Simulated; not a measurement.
# Run report: CH₅ClOSn, molecular dynamics (part 1 of 3)

The run: molecular dynamics of CH₅ClOSn. Method and program: RHF/def2-SVP.

It belongs to a series of runs on one base structure; here: dynamics from the last frame of an earlier run. Figures and captions count atoms from 1; the log counts them from 0 in places.

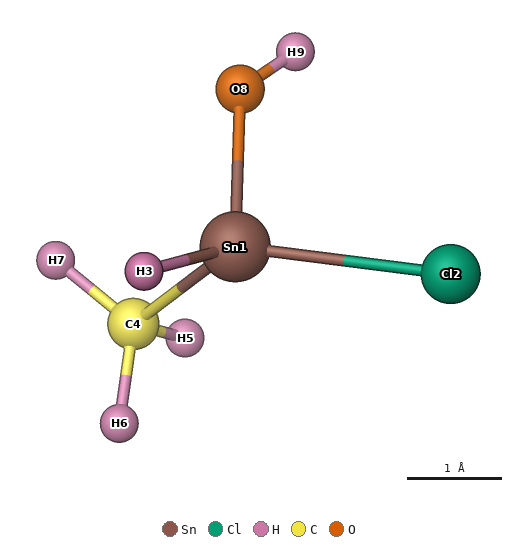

The structure as given in the input (ball-and-stick view, seen at a tilt; atoms are numbered from 1 in the order of the input). Sticks mark near contacts. Bond lengths as drawn: Cl–Sn 2.43 Å, C–H 0.95 to 1.14 Å, C–Sn 2.25 Å, H–O 0.89 Å, H–Sn 1.64 Å and O–Sn 2.03 Å.

**Results in brief**

```tsv
quantity	value
outcome	finished
mean temperature over the second half	1787 K
trajectory	100 steps, 50 fs
ensemble	nve
temperature in the input	1000.0 K
time step	0.5 fs
potential energy (last step)	−21450.0479 eV
mean-field energy (last step)	−21450.0479 eV
largest force (length of the vector) (last step)	3.171 eV/Å
hardware	1 thread of Intel Xeon (Granite Rapids), 64 GiB of memory available, shared host
wall time	2.7 min
peak memory	0.22 GiB
```

So short a trajectory is not equilibrated.

**Input file**
```yaml
crystal:
  periodic: [false, false, false]
  atoms:
    - { symbol: Sn, position_ang: [-0.006558, 0.280999, 0.076055] }
    - { symbol: Cl, position_ang: [0.083576, 0.067786, 2.498578] }
    - { symbol: H, position_ang: [1.416912, 0.882567, -0.459695] }
    - { symbol: C, position_ang: [-1.58666, 1.191282, -1.240514] }
    - { symbol: H, position_ang: [-2.468252, 1.138065, -0.882851] }
    - { symbol: H, position_ang: [-1.352672, 2.292105, -1.062339] }
    - { symbol: H, position_ang: [-1.585286, 0.705184, -2.248781] }
    - { symbol: O, position_ang: [-0.84797, -1.463632, -0.520369] }
    - { symbol: H, position_ang: [-1.442708, -2.041443, -0.1847] }
basis:
  gaussian: { orbitals: def2-SVP }
hamiltonian:
  xc: hf
md:
  timestep: 0.5
  n_steps: 100
  ensemble: nve
  temperature: 1000.0
  initial_velocities: maxwell_boltzmann
  seed: 56688
```

Command:
```bash
dft run input.yaml --threads 1 --pin off --max-ram 2048MiB --backend cpu --events-out ev --progress --plain --runs-dir out
```

**The program's output**
```
Engine: dft, x86_64-unknown-linux-gnu
Functional definition: HF
  exchange = exact_x
  correlation = 0
1111 factors; integrals over basis functions are off by at most 3.1e-4 eV
mean field evaluation 1: about -21444.3459 eV, gradient 4.4e1 eV
mean field evaluation 2: about -21444.4504 eV, gradient 4.4e1 eV
mean field evaluation 4: about -21448.8616 eV, gradient 3.3e0 eV
mean field evaluation 8: about -21448.9176 eV, gradient 8.7e-2 eV
mean field -21448.91762075 eV, -788.2331839639 hartree, gradient 5.0e-5 eV, S^2 0.000000; 0 other end points of the search recorded, 0 dependent functions left out
the calculation of the forces begins
reference -21448.91762075 eV, -788.2331839639 hartree; 29, 29 occupied and 68, 68 virtual orbitals, 1111 factors
md step     0: t =     0.00 fs  T =  1000.0 K  F+E_penalty+E_count = -21448.91762075 eV  E_kin = 0.904820 eV  conserved = -21448.01280076 eV  (36 SCF iters)
these checks for a lower state are left out or cut short: starts, cluster_reference, orbital_swaps, neighbouring_geometries, increment
1111 factors; integrals over basis functions are off by at most 3.1e-4 eV
mean field evaluation 16: about -21448.9533 eV, gradient 1.0e-3 eV
mean field -21448.95332234 eV, -788.2344959733 hartree, gradient 8.9e-6 eV, S^2 0.000000; 0 other end points of the search recorded, 0 dependent functions left out
the calculation of the forces begins
reference -21448.95332234 eV, -788.2344959733 hartree; 29, 29 occupied and 68, 68 virtual orbitals, 1111 factors
md step     1: t =     0.50 fs  T =  1036.5 K  F+E_penalty+E_count = -21448.95332234 eV  E_kin = 0.937835 eV  conserved = -21448.01548720 eV  (38 SCF iters)
[... from here on the SCF iterations and repeated set-up lines of each step are left out, up to the last step ...]
md step     2: t =     1.00 fs  T =  1212.4 K  F+E_penalty+E_count = -21449.11963952 eV  E_kin = 1.097032 eV  conserved = -21448.02260785 eV  (38 SCF iters)
md step     3: t =     1.50 fs  T =  1412.2 K  F+E_penalty+E_count = -21449.30638205 eV  E_kin = 1.277810 eV  conserved = -21448.02857225 eV  (37 SCF iters)
md step     4: t =     2.00 fs  T =  1530.1 K  F+E_penalty+E_count = -21449.41475502 eV  E_kin = 1.384457 eV  conserved = -21448.03029802 eV  (37 SCF iters)
md step     5: t =     2.50 fs  T =  1524.2 K  F+E_penalty+E_count = -21449.40744522 eV  E_kin = 1.379160 eV  conserved = -21448.02828535 eV  (38 SCF iters)
md step     6: t =     3.00 fs  T =  1416.1 K  F+E_penalty+E_count = -21449.30605449 eV  E_kin = 1.281341 eV  conserved = -21448.02471336 eV  (37 SCF iters)
md step     7: t =     3.50 fs  T =  1259.2 K  F+E_penalty+E_count = -21449.16066304 eV  E_kin = 1.139337 eV  conserved = -21448.02132617 eV  (38 SCF iters)
md step     8: t =     4.00 fs  T =  1109.3 K  F+E_penalty+E_count = -21449.02258139 eV  E_kin = 1.003754 eV  conserved = -21448.01882699 eV  (39 SCF iters)
md step     9: t =     4.50 fs  T =  1010.4 K  F+E_penalty+E_count = -21448.93149565 eV  E_kin = 0.914216 eV  conserved = -21448.01727980 eV  (39 SCF iters)
md step    10: t =     5.00 fs  T =   990.2 K  F+E_penalty+E_count = -21448.91258639 eV  E_kin = 0.895942 eV  conserved = -21448.01664462 eV  (39 SCF iters)
md step    11: t =     5.50 fs  T =  1059.9 K  F+E_penalty+E_count = -21448.97605713 eV  E_kin = 0.959006 eV  conserved = -21448.01705114 eV  (40 SCF iters)
md step    12: t =     6.00 fs  T =  1211.6 K  F+E_penalty+E_count = -21449.11501029 eV  E_kin = 1.096304 eV  conserved = -21448.01870648 eV  (40 SCF iters)
md step    13: t =     6.50 fs  T =  1416.3 K  F+E_penalty+E_count = -21449.30300358 eV  E_kin = 1.281489 eV  conserved = -21448.02151484 eV  (39 SCF iters)
md step    14: t =     7.00 fs  T =  1626.8 K  F+E_penalty+E_count = -21449.49668966 eV  E_kin = 1.471959 eV  conserved = -21448.02473077 eV  (37 SCF iters)
md step    15: t =     7.50 fs  T =  1791.5 K  F+E_penalty+E_count = -21449.64809311 eV  E_kin = 1.620959 eV  conserved = -21448.02713405 eV  (37 SCF iters)
md step    16: t =     8.00 fs  T =  1873.4 K  F+E_penalty+E_count = -21449.72308538 eV  E_kin = 1.695060 eV  conserved = -21448.02802534 eV  (37 SCF iters)
md step    17: t =     8.50 fs  T =  1860.8 K  F+E_penalty+E_count = -21449.71171907 eV  E_kin = 1.683731 eV  conserved = -21448.02798786 eV  (37 SCF iters)
md step    18: t =     9.00 fs  T =  1762.4 K  F+E_penalty+E_count = -21449.62180335 eV  E_kin = 1.594648 eV  conserved = -21448.02715569 eV  (38 SCF iters)
md step    19: t =     9.50 fs  T =  1608.6 K  F+E_penalty+E_count = -21449.47894946 eV  E_kin = 1.455459 eV  conserved = -21448.02349071 eV  (37 SCF iters)
md step    20: t =    10.00 fs  T =  1471.9 K  F+E_penalty+E_count = -21449.34929635 eV  E_kin = 1.331812 eV  conserved = -21448.01748459 eV  (37 SCF iters)
md step    21: t =    10.50 fs  T =  1445.1 K  F+E_penalty+E_count = -21449.32320831 eV  E_kin = 1.307577 eV  conserved = -21448.01563106 eV  (38 SCF iters)
md step    22: t =    11.00 fs  T =  1553.4 K  F+E_penalty+E_count = -21449.42645109 eV  E_kin = 1.405521 eV  conserved = -21448.02093044 eV  (37 SCF iters)
md step    23: t =    11.50 fs  T =  1717.8 K  F+E_penalty+E_count = -21449.58167240 eV  E_kin = 1.554343 eV  conserved = -21448.02732977 eV  (37 SCF iters)
md step    24: t =    12.00 fs  T =  1834.5 K  F+E_penalty+E_count = -21449.68921717 eV  E_kin = 1.659893 eV  conserved = -21448.02932390 eV  (38 SCF iters)
md step    25: t =    12.50 fs  T =  1857.3 K  F+E_penalty+E_count = -21449.70792141 eV  E_kin = 1.680539 eV  conserved = -21448.02738243 eV  (37 SCF iters)
md step    26: t =    13.00 fs  T =  1803.3 K  F+E_penalty+E_count = -21449.65597807 eV  E_kin = 1.631680 eV  conserved = -21448.02429840 eV  (37 SCF iters)
md step    27: t =    13.50 fs  T =  1714.2 K  F+E_penalty+E_count = -21449.57299259 eV  E_kin = 1.551026 eV  conserved = -21448.02196683 eV  (38 SCF iters)
md step    28: t =    14.00 fs  T =  1624.2 K  F+E_penalty+E_count = -21449.49063676 eV  E_kin = 1.469634 eV  conserved = -21448.02100229 eV  (37 SCF iters)
md step    29: t =    14.50 fs  T =  1547.8 K  F+E_penalty+E_count = -21449.42172400 eV  E_kin = 1.400519 eV  conserved = -21448.02120530 eV  (36 SCF iters)
md step    30: t =    15.00 fs  T =  1481.8 K  F+E_penalty+E_count = -21449.36255291 eV  E_kin = 1.340746 eV  conserved = -21448.02180644 eV  (34 SCF iters)
md step    31: t =    15.50 fs  T =  1418.0 K  F+E_penalty+E_count = -21449.30462590 eV  E_kin = 1.282997 eV  conserved = -21448.02162840 eV  (34 SCF iters)
md step    32: t =    16.00 fs  T =  1361.8 K  F+E_penalty+E_count = -21449.25202686 eV  E_kin = 1.232200 eV  conserved = -21448.01982730 eV  (34 SCF iters)
md step    33: t =    16.50 fs  T =  1342.8 K  F+E_penalty+E_count = -21449.23229399 eV  E_kin = 1.214964 eV  conserved = -21448.01733018 eV  (34 SCF iters)
md step    34: t =    17.00 fs  T =  1397.3 K  F+E_penalty+E_count = -21449.28118821 eV  E_kin = 1.264283 eV  conserved = -21448.01690536 eV  (34 SCF iters)
md step    35: t =    17.50 fs  T =  1529.0 K  F+E_penalty+E_count = -21449.40350168 eV  E_kin = 1.383428 eV  conserved = -21448.02007327 eV  (34 SCF iters)
md step    36: t =    18.00 fs  T =  1688.1 K  F+E_penalty+E_count = -21449.55244894 eV  E_kin = 1.527421 eV  conserved = -21448.02502826 eV  (33 SCF iters)
md step    37: t =    18.50 fs  T =  1797.0 K  F+E_penalty+E_count = -21449.65500936 eV  E_kin = 1.625971 eV  conserved = -21448.02903854 eV  (34 SCF iters)
md step    38: t =    19.00 fs  T =  1793.0 K  F+E_penalty+E_count = -21449.65293478 eV  E_kin = 1.622376 eV  conserved = -21448.03055835 eV  (34 SCF iters)
md step    39: t =    19.50 fs  T =  1658.8 K  F+E_penalty+E_count = -21449.52933019 eV  E_kin = 1.500915 eV  conserved = -21448.02841516 eV  (34 SCF iters)
md step    40: t =    20.00 fs  T =  1441.7 K  F+E_penalty+E_count = -21449.32641555 eV  E_kin = 1.304460 eV  conserved = -21448.02195509 eV  (36 SCF iters)
md step    41: t =    20.50 fs  T =  1253.9 K  F+E_penalty+E_count = -21449.14878941 eV  E_kin = 1.134590 eV  conserved = -21448.01419956 eV  (34 SCF iters)
md step    42: t =    21.00 fs  T =  1216.9 K  F+E_penalty+E_count = -21449.11297097 eV  E_kin = 1.101041 eV  conserved = -21448.01193046 eV  (34 SCF iters)
md step    43: t =    21.50 fs  T =  1364.5 K  F+E_penalty+E_count = -21449.25218576 eV  E_kin = 1.234654 eV  conserved = -21448.01753215 eV  (34 SCF iters)
md step    44: t =    22.00 fs  T =  1612.7 K  F+E_penalty+E_count = -21449.48451977 eV  E_kin = 1.459165 eV  conserved = -21448.02535498 eV  (33 SCF iters)
md step    45: t =    22.50 fs  T =  1834.0 K  F+E_penalty+E_count = -21449.68928176 eV  E_kin = 1.659431 eV  conserved = -21448.02985055 eV  (33 SCF iters)
md step    46: t =    23.00 fs  T =  1943.3 K  F+E_penalty+E_count = -21449.78872475 eV  E_kin = 1.758337 eV  conserved = -21448.03038772 eV  (33 SCF iters)
md step    47: t =    23.50 fs  T =  1919.6 K  F+E_penalty+E_count = -21449.76515923 eV  E_kin = 1.736848 eV  conserved = -21448.02831087 eV  (33 SCF iters)
md step    48: t =    24.00 fs  T =  1791.5 K  F+E_penalty+E_count = -21449.64532894 eV  E_kin = 1.620949 eV  conserved = -21448.02438000 eV  (34 SCF iters)
md step    49: t =    24.50 fs  T =  1622.2 K  F+E_penalty+E_count = -21449.48735517 eV  E_kin = 1.467794 eV  conserved = -21448.01956071 eV  (34 SCF iters)
md step    50: t =    25.00 fs  T =  1487.9 K  F+E_penalty+E_count = -21449.36257597 eV  E_kin = 1.346277 eV  conserved = -21448.01629889 eV  (33 SCF iters)
md step    51: t =    25.50 fs  T =  1439.2 K  F+E_penalty+E_count = -21449.31883250 eV  E_kin = 1.302177 eV  conserved = -21448.01665549 eV  (33 SCF iters)
md step    52: t =    26.00 fs  T =  1472.7 K  F+E_penalty+E_count = -21449.35198637 eV  E_kin = 1.332522 eV  conserved = -21448.01946433 eV  (34 SCF iters)
md step    53: t =    26.50 fs  T =  1547.3 K  F+E_penalty+E_count = -21449.42183333 eV  E_kin = 1.399989 eV  conserved = -21448.02184413 eV  (33 SCF iters)
md step    54: t =    27.00 fs  T =  1624.7 K  F+E_penalty+E_count = -21449.49256575 eV  E_kin = 1.470058 eV  conserved = -21448.02250749 eV  (33 SCF iters)
md step    55: t =    27.50 fs  T =  1692.0 K  F+E_penalty+E_count = -21449.55303349 eV  E_kin = 1.530954 eV  conserved = -21448.02207931 eV  (34 SCF iters)
md step    56: t =    28.00 fs  T =  1754.6 K  F+E_penalty+E_count = -21449.60933658 eV  E_kin = 1.587633 eV  conserved = -21448.02170356 eV  (35 SCF iters)
md step    57: t =    28.50 fs  T =  1819.1 K  F+E_penalty+E_count = -21449.66816358 eV  E_kin = 1.645933 eV  conserved = -21448.02223052 eV  (37 SCF iters)
md step    58: t =    29.00 fs  T =  1878.8 K  F+E_penalty+E_count = -21449.72394904 eV  E_kin = 1.699956 eV  conserved = -21448.02399331 eV  (37 SCF iters)
md step    59: t =    29.50 fs  T =  1909.7 K  F+E_penalty+E_count = -21449.75448370 eV  E_kin = 1.727976 eV  conserved = -21448.02650781 eV  (36 SCF iters)
md step    60: t =    30.00 fs  T =  1880.6 K  F+E_penalty+E_count = -21449.72963827 eV  E_kin = 1.701630 eV  conserved = -21448.02800811 eV  (36 SCF iters)
md step    61: t =    30.50 fs  T =  1781.8 K  F+E_penalty+E_count = -21449.63817295 eV  E_kin = 1.612185 eV  conserved = -21448.02598782 eV  (36 SCF iters)
md step    62: t =    31.00 fs  T =  1658.1 K  F+E_penalty+E_count = -21449.52078694 eV  E_kin = 1.500318 eV  conserved = -21448.02046915 eV  (35 SCF iters)
md step    63: t =    31.50 fs  T =  1598.1 K  F+E_penalty+E_count = -21449.46277463 eV  E_kin = 1.445955 eV  conserved = -21448.01681956 eV  (35 SCF iters)
md step    64: t =    32.00 fs  T =  1655.1 K  F+E_penalty+E_count = -21449.51719489 eV  E_kin = 1.497592 eV  conserved = -21448.01960310 eV  (33 SCF iters)
md step    65: t =    32.50 fs  T =  1790.6 K  F+E_penalty+E_count = -21449.64513641 eV  E_kin = 1.620181 eV  conserved = -21448.02495540 eV  (33 SCF iters)
md step    66: t =    33.00 fs  T =  1920.6 K  F+E_penalty+E_count = -21449.76548669 eV  E_kin = 1.737822 eV  conserved = -21448.02766506 eV  (33 SCF iters)
md step    67: t =    33.50 fs  T =  1987.5 K  F+E_penalty+E_count = -21449.82665369 eV  E_kin = 1.798360 eV  conserved = -21448.02829352 eV  (33 SCF iters)
md step    68: t =    34.00 fs  T =  1966.8 K  F+E_penalty+E_count = -21449.80781536 eV  E_kin = 1.779640 eV  conserved = -21448.02817496 eV  (36 SCF iters)
md step    69: t =    34.50 fs  T =  1853.9 K  F+E_penalty+E_count = -21449.70406543 eV  E_kin = 1.677473 eV  conserved = -21448.02659282 eV  (37 SCF iters)
md step    70: t =    35.00 fs  T =  1669.9 K  F+E_penalty+E_count = -21449.53447466 eV  E_kin = 1.510933 eV  conserved = -21448.02354117 eV  (36 SCF iters)
md step    71: t =    35.50 fs  T =  1460.5 K  F+E_penalty+E_count = -21449.34177972 eV  E_kin = 1.321459 eV  conserved = -21448.02032100 eV  (36 SCF iters)
md step    72: t =    36.00 fs  T =  1277.3 K  F+E_penalty+E_count = -21449.17380990 eV  E_kin = 1.155765 eV  conserved = -21448.01804497 eV  (37 SCF iters)
md step    73: t =    36.50 fs  T =  1159.4 K  F+E_penalty+E_count = -21449.06601517 eV  E_kin = 1.049024 eV  conserved = -21448.01699141 eV  (38 SCF iters)
md step    74: t =    37.00 fs  T =  1125.8 K  F+E_penalty+E_count = -21449.03562046 eV  E_kin = 1.018671 eV  conserved = -21448.01694950 eV  (38 SCF iters)
md step    75: t =    37.50 fs  T =  1178.1 K  F+E_penalty+E_count = -21449.08361890 eV  E_kin = 1.065926 eV  conserved = -21448.01769242 eV  (38 SCF iters)
md step    76: t =    38.00 fs  T =  1302.7 K  F+E_penalty+E_count = -21449.19785914 eV  E_kin = 1.178679 eV  conserved = -21448.01917992 eV  (38 SCF iters)
md step    77: t =    38.50 fs  T =  1472.9 K  F+E_penalty+E_count = -21449.35412010 eV  E_kin = 1.332673 eV  conserved = -21448.02144723 eV  (37 SCF iters)
md step    78: t =    39.00 fs  T =  1649.5 K  F+E_penalty+E_count = -21449.51675370 eV  E_kin = 1.492496 eV  conserved = -21448.02425785 eV  (37 SCF iters)
md step    79: t =    39.50 fs  T =  1787.2 K  F+E_penalty+E_count = -21449.64388954 eV  E_kin = 1.617131 eV  conserved = -21448.02675822 eV  (37 SCF iters)
md step    80: t =    40.00 fs  T =  1849.8 K  F+E_penalty+E_count = -21449.70146088 eV  E_kin = 1.673721 eV  conserved = -21448.02774005 eV  (36 SCF iters)
md step    81: t =    40.50 fs  T =  1828.0 K  F+E_penalty+E_count = -21449.68086664 eV  E_kin = 1.654023 eV  conserved = -21448.02684387 eV  (37 SCF iters)
md step    82: t =    41.00 fs  T =  1744.8 K  F+E_penalty+E_count = -21449.60357360 eV  E_kin = 1.578713 eV  conserved = -21448.02486079 eV  (36 SCF iters)
md step    83: t =    41.50 fs  T =  1645.1 K  F+E_penalty+E_count = -21449.51027061 eV  E_kin = 1.488542 eV  conserved = -21448.02172863 eV  (37 SCF iters)
md step    84: t =    42.00 fs  T =  1592.0 K  F+E_penalty+E_count = -21449.45806017 eV  E_kin = 1.440436 eV  conserved = -21448.01762381 eV  (36 SCF iters)
md step    85: t =    42.50 fs  T =  1649.5 K  F+E_penalty+E_count = -21449.50926800 eV  E_kin = 1.492513 eV  conserved = -21448.01675451 eV  (36 SCF iters)
md step    86: t =    43.00 fs  T =  1825.0 K  F+E_penalty+E_count = -21449.67309578 eV  E_kin = 1.651324 eV  conserved = -21448.02177143 eV  (36 SCF iters)
md step    87: t =    43.50 fs  T =  2040.1 K  F+E_penalty+E_count = -21449.87376175 eV  E_kin = 1.845955 eV  conserved = -21448.02780711 eV  (37 SCF iters)
md step    88: t =    44.00 fs  T =  2196.1 K  F+E_penalty+E_count = -21450.01668755 eV  E_kin = 1.987109 eV  conserved = -21448.02957843 eV  (37 SCF iters)
md step    89: t =    44.50 fs  T =  2252.1 K  F+E_penalty+E_count = -21450.06489548 eV  E_kin = 2.037701 eV  conserved = -21448.02719448 eV  (37 SCF iters)
md step    90: t =    45.00 fs  T =  2232.8 K  F+E_penalty+E_count = -21450.04377421 eV  E_kin = 2.020255 eV  conserved = -21448.02351953 eV  (36 SCF iters)
md step    91: t =    45.50 fs  T =  2189.6 K  F+E_penalty+E_count = -21450.00202522 eV  E_kin = 1.981154 eV  conserved = -21448.02087123 eV  (36 SCF iters)
md step    92: t =    46.00 fs  T =  2161.9 K  F+E_penalty+E_count = -21449.97632962 eV  E_kin = 1.956152 eV  conserved = -21448.02017716 eV  (38 SCF iters)
md step    93: t =    46.50 fs  T =  2160.2 K  F+E_penalty+E_count = -21449.97583253 eV  E_kin = 1.954615 eV  conserved = -21448.02121737 eV  (38 SCF iters)
md step    94: t =    47.00 fs  T =  2168.1 K  F+E_penalty+E_count = -21449.98465262 eV  E_kin = 1.961700 eV  conserved = -21448.02295243 eV  (38 SCF iters)
md step    95: t =    47.50 fs  T =  2159.2 K  F+E_penalty+E_count = -21449.97757039 eV  E_kin = 1.953723 eV  conserved = -21448.02384732 eV  (36 SCF iters)
md step    96: t =    48.00 fs  T =  2122.5 K  F+E_penalty+E_count = -21449.94305350 eV  E_kin = 1.920444 eV  conserved = -21448.02260977 eV  (35 SCF iters)
md step    97: t =    48.50 fs  T =  2079.4 K  F+E_penalty+E_count = -21449.90117231 eV  E_kin = 1.881507 eV  conserved = -21448.01966491 eV  (34 SCF iters)
md step    98: t =    49.00 fs  T =  2075.1 K  F+E_penalty+E_count = -21449.89535214 eV  E_kin = 1.877560 eV  conserved = -21448.01779262 eV  (34 SCF iters)
md step    99: t =    49.50 fs  T =  2136.1 K  F+E_penalty+E_count = -21449.95218850 eV  E_kin = 1.932768 eV  conserved = -21448.01942008 eV  (34 SCF iters)
these checks for a lower state are left out or cut short: starts, cluster_reference, orbital_swaps, neighbouring_geometries, increment
1111 factors; integrals over basis functions are off by at most 7.1e-4 eV
mean field evaluation 896: about -21450.0479 eV, gradient 8.3e-5 eV
mean field -21450.04791263 eV, -788.2747214245 hartree, gradient 8.3e-5 eV, S^2 0.000000; 0 other end points of the search recorded, 0 dependent functions left out
the calculation of the forces begins
reference -21450.04791263 eV, -788.2747214245 hartree; 29, 29 occupied and 68, 68 virtual orbitals, 1111 factors
1111 factors; integrals over basis functions are off by at most 7.1e-4 eV
mean field -21450.04791263 eV, -788.2747214245 hartree, gradient 8.3e-5 eV, S^2 0.000000; 1 other end points of the search recorded, 0 dependent functions left out
the calculation of the forces begins
reference -21450.04791263 eV, -788.2747214245 hartree; 29, 29 occupied and 68, 68 virtual orbitals, 1111 factors
md step   100: t =    50.00 fs  T =  2237.3 K  F+E_penalty+E_count = -21450.04791263 eV  E_kin = 2.024364 eV  conserved = -21448.02354820 eV  (36 SCF iters)
```
